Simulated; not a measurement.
A series of calculations on BH3SF2

**1. Relaxation**

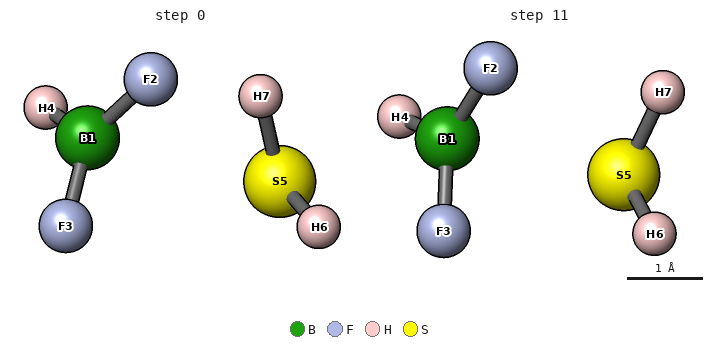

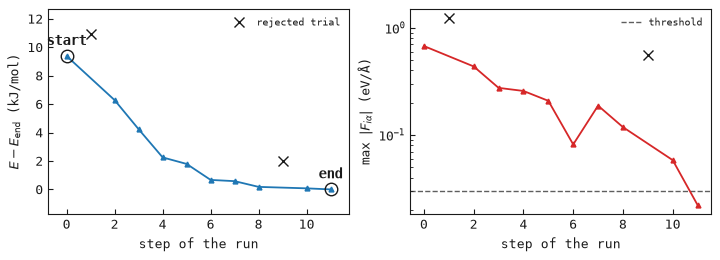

First and last geometry of a relaxation of BH$_{3}$SF$_{2}$, with the history of the run. Style: ball-and-stick. Shown at a tilt.

The run was meant to prepare an end point of a later path (reaction) calculation, from a guessed geometry; whether the relaxed structure still is that end point isn't judged here.

Level of theory: RKS revPBE-D4/def2-SVP. Set-up: no spin polarisation; force threshold 0.03 eV/Å; at most 50 steps.

Q: What do the curves and the structures tell?

A: It converged. After 9 accepted moves (11 points after the start) the energy has fallen by 9.38 kJ/mol. The largest force component goes from 0.68 to 0.022 eV/Å. The line search rejected the trial steps at points 1, 9 of the run, counted from 0. The atom that moves furthest after the best rigid fit is H7 (0.59 Å). By element the largest moves are H 0.59 Å, F 0.31 Å, S 0.23 Å, B 0.02 Å. Near-neighbour distances that change, for instance: B1–S5 3.089 → 2.856 Å, S5–H7 1.385 → 1.362 Å, B1–F3 1.331 → 1.340 Å, B1–F2 1.335 → 1.343 Å. The run took 23 s on 1 thread of Arm Neoverse V1 (shared host), peak memory 0.14 GiB.

```
step  E − E(0), kJ/mol  largest force component, eV/Å      note
   0              0.00                         0.6762          
   1              1.58                         1.2336  rejected
   2             -3.10                         0.4361          
   3             -5.15                         0.2752          
   4             -7.13                         0.2575          
   5             -7.59                         0.2083          
   6             -8.71                         0.0815          
   7             -8.80                         0.1877          
   8             -9.20                         0.1183          
   9             -7.39                         0.5562  rejected
  10             -9.31                         0.0582          
  11             -9.38                         0.0222
```

**2. Relaxation**

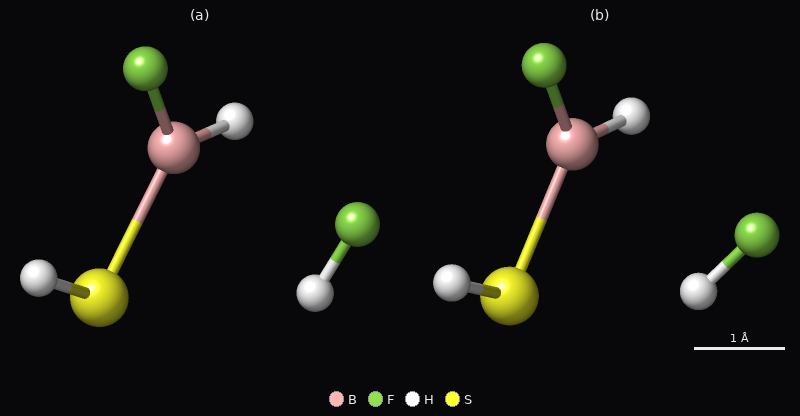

The structure of BH3SF2 before (left) and after (right) a relaxation, at one scale.

The picture is a ball-and-stick view, seen at a tilt.

The run was meant to prepare an end point of a later path (reaction) calculation, from a guessed geometry; whether the relaxed structure still is that end point isn't judged here.

Level of theory: RKS revPBE-D4/def2-SVP. Settings: no spin polarisation; force threshold 0.03 eV/Å; at most 50 steps.

> Describe what moved and what it gained.

The atom that moves furthest after the best rigid fit is an H atom (0.19 Å). Largest moves by element: H 0.19 Å, F 0.13 Å, S 0.12 Å, B 0.06 Å. Some distances before and after: B–S 1.869 → 1.836 Å, F–H 0.934 → 0.946 Å. The energy falls by 4.04 kJ/mol in 8 accepted moves (9 points after the start). The largest force component goes from 0.65 to 0.025 eV/Å. The line search rejected the trial step at point 2 of the run, counted from 0.

Limits of the set-up: the start holds two separate molecules, 2.5 Å apart at their closest, whose relative position is a soft coordinate.

**3. Path**

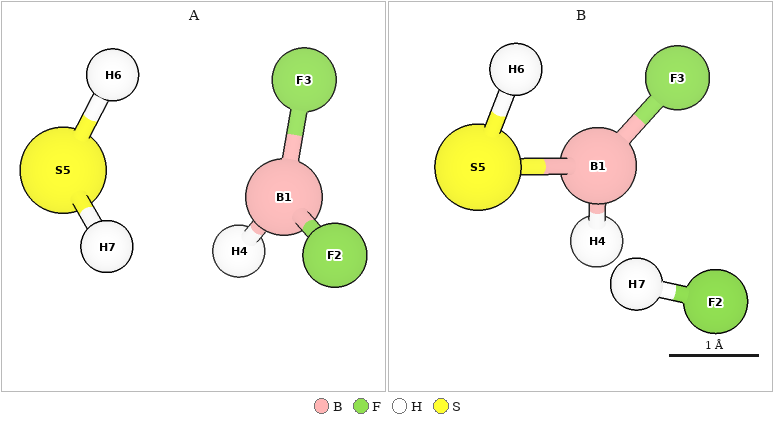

The two relaxed end points of a path for BH3SF2, made up at the start of BHF2 and H2S. The picture is a ball-and-stick view, seen from a free direction.

The calculation used an electronic-structure code, RKS revPBE-D4/def2-SVP.

Set-up: 7 movable images; climbing image; force threshold 0.05 eV/Å; iteration limit 60.

Start:
```xyz
7

B     0.0600   -0.2386   -0.0104
F    -0.1305   -0.8260    1.1817
F     1.3263   -0.0902   -0.4229
H    -0.8696   -0.0592   -0.7678
S    -0.1196    2.3945    1.0808
H     1.1873    2.2619    1.4420
H    -0.5422    1.8151    2.2387
```

End:
```xyz
7

B     0.1570    0.5903   -0.1857
F    -0.5032   -0.4633    2.1285
F     1.3493   -0.0009   -0.2634
H    -0.8137    0.1354   -0.7505
S    -0.0150    2.2170    0.6480
H     1.2801    2.2980    1.0708
H    -0.5425    0.4810    2.0942
```

Q: Predict the minimum-energy path and its barrier.

A: Forward barrier 103.4 kJ/mol, backward barrier 21.1 kJ/mol, with image 5 at the top; the reaction energy is +82.3 kJ/mol. Breaking: B1–F2 (1.34 → 1.67 at the top → 2.63 Å), S5–H7 (1.36 → 1.71 at the top → 2.32 Å). Forming: B1–S5 (2.86 → 2.00 at the top → 1.84 Å), F2–H7 (2.87 → 1.13 at the top → 0.95 Å). The band is converged.

Energies of the converged images:

| image | path (Å) | E (kJ/mol) |
| --- | --- | --- |
| 0 | 0.00 | 0.0 |
| 1 | 0.37 | 0.0 |
| 2 | 0.73 | 4.5 |
| 3 | 1.10 | 21.9 |
| 4 | 1.46 | 66.7 |
| 5 | 1.82 | 103.4 |
| 6 | 2.14 | 93.3 |
| 7 | 2.45 | 84.8 |
| 8 | 2.76 | 82.3 |

The geometry at the top of the path:

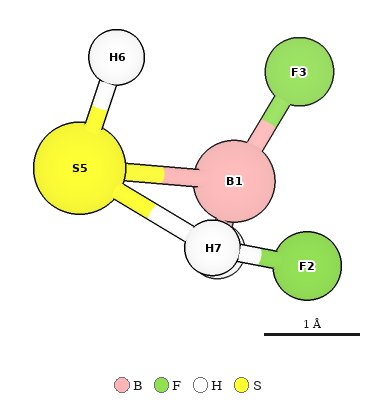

Limits of the set-up: the start holds two separate molecules, 2.9 Å apart at their closest, whose relative position is a soft coordinate.

The run took 2.9 min on 1 thread of Arm Neoverse V1, on a shared host, peak memory 0.15 GiB.
